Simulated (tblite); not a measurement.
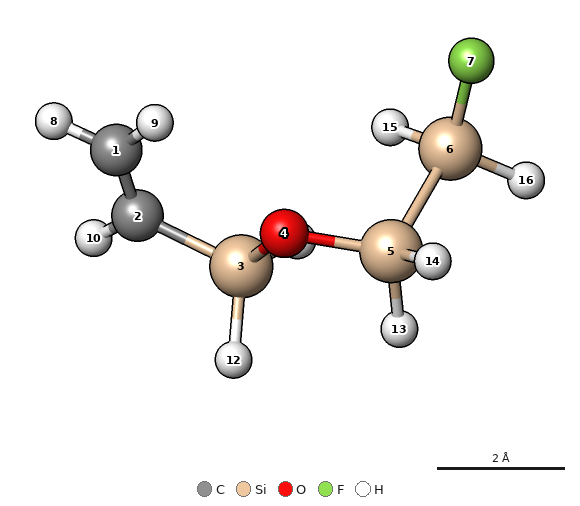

C₂H₉FOSi₃, before the relaxation. The picture is a ball-and-stick view, seen face on.

The calculation used GFN2-xTB geometry optimisation, gas phase in tblite.

```xyz
16

C    -2.5957    1.1675    0.8735
C    -2.4796    0.3198   -0.1373
Si   -0.9583   -0.7255   -0.2376
O    -0.0897   -0.6800    1.2291
Si    1.5222   -1.1239    0.8388
Si    2.5825    0.6267   -0.0780
F     3.1871    1.6971    1.0660
H    -3.5169    1.7760    0.9072
H    -1.8674    1.3092    1.6570
H    -3.2757    0.2501   -0.8565
H    -0.1145   -0.1651   -1.3071
H    -1.2909   -2.1497   -0.4940
H     1.4006   -2.1176   -0.2511
H     2.2499   -1.6822    1.9693
H     1.6055    1.3403   -0.9360
H     3.6336    0.1662   -0.9873
```

What does the optimiser find from here?

The largest moves after the best rigid fit, 1.76 Å, are those of H11 and H15. Largest moves by element: H 1.76 Å, O 1.48 Å, F 0.86 Å, Si 0.83 Å, C 0.69 Å. Near-neighbour distances that change, for instance: Si3–Si5 2.733 → 3.204 Å, O4–Si5 1.717 → 1.623 Å, Si3–O4 1.705 → 1.618 Å, Si6–F7 1.679 → 1.620 Å. Bond angles that change, for instance: Si3–O4–Si5 106.0° → 162.5°, Si6–Si5–H13 105.2° → 116.1°, Si5–Si6–H15 107.5° → 118.1°. Among other motions, groups turn about O4–Si5 by about 170°, Si3–O4 by about 160°, Si5–Si6 by about 110°. After 167 geometry steps the energy has fallen by 26.9 kcal/mol. Cost: 2.4 s on 1 thread of Arm Neoverse N1, with other jobs on the host.

The structure at the end:

```xyz
16

C    -1.9203    1.1397    0.7261
C    -2.3600    0.2103   -0.1075
Si   -1.3599   -1.2646   -0.7159
O     0.1530   -1.1718   -0.1487
Si    1.4281   -0.9479    0.8306
Si    2.4167    1.0155    0.1723
F     3.8091    1.1054    0.9956
H    -2.5274    1.9705    1.0544
H    -0.9165    1.1051    1.1223
H    -3.3763    0.2899   -0.4754
H    -1.2002   -1.2343   -2.1701
H    -1.9347   -2.5188   -0.2252
H     2.2303   -2.1665    0.6575
H     0.9228   -0.9479    2.2134
H     1.7650    2.2755    0.5421
H     2.8632    1.1488   -1.2154
```

After the run, drawn alike:

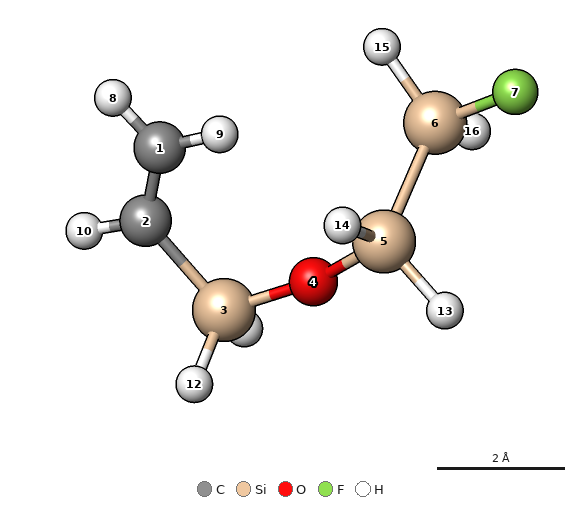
